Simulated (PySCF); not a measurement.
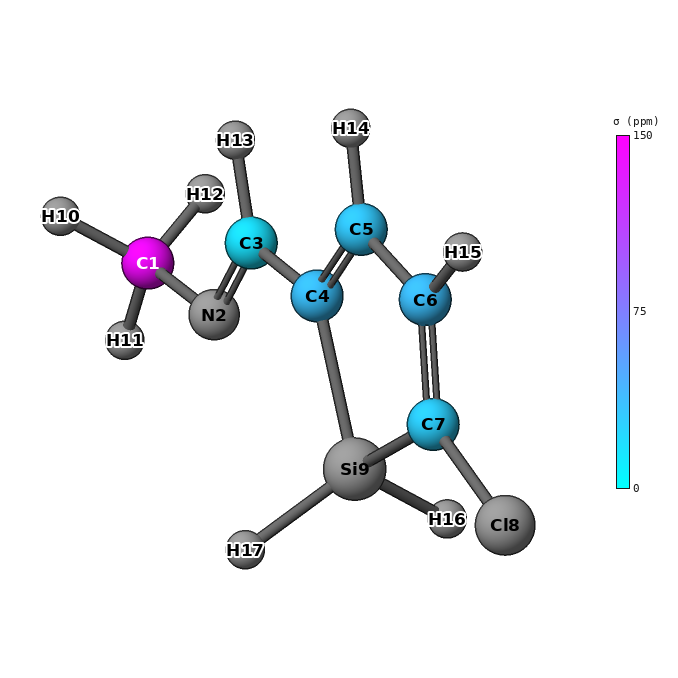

Atoms are coloured by their isotropic NMR shieldings (C only, the others grey). The geometry was computed by an optimisation with GFN2-xTB. No frequency run is at hand to confirm it as a minimum. Method: GIAO PBE0/pcSseg-1 NMR shielding, non-relativistic, gas phase (PySCF 2.14.0).

List the isotropic NMR shieldings of the C atoms.

```json
{"atom": "C1", "σ (ppm)": "143.3"}
{"atom": "C3", "σ (ppm)": "16.8"}
{"atom": "C4", "σ (ppm)": "35.6"}
{"atom": "C5", "σ (ppm)": "31.0"}
{"atom": "C6", "σ (ppm)": "36.9"}
{"atom": "C7", "σ (ppm)": "27.4"}
```

The geometry is semi-empirical. Around Si such bond lengths and angles can be off by a tenth of an ångström or more and by several degrees, and values that hang on the shape move with them.

The PBE0/pcSseg-1 NMR shielding run behind this (17 atoms in its input) took 39 s (wall time) on one thread of Arm Neoverse V2, with a peak memory of 0.92 GiB. The host was shared with other jobs, which can slow a run.
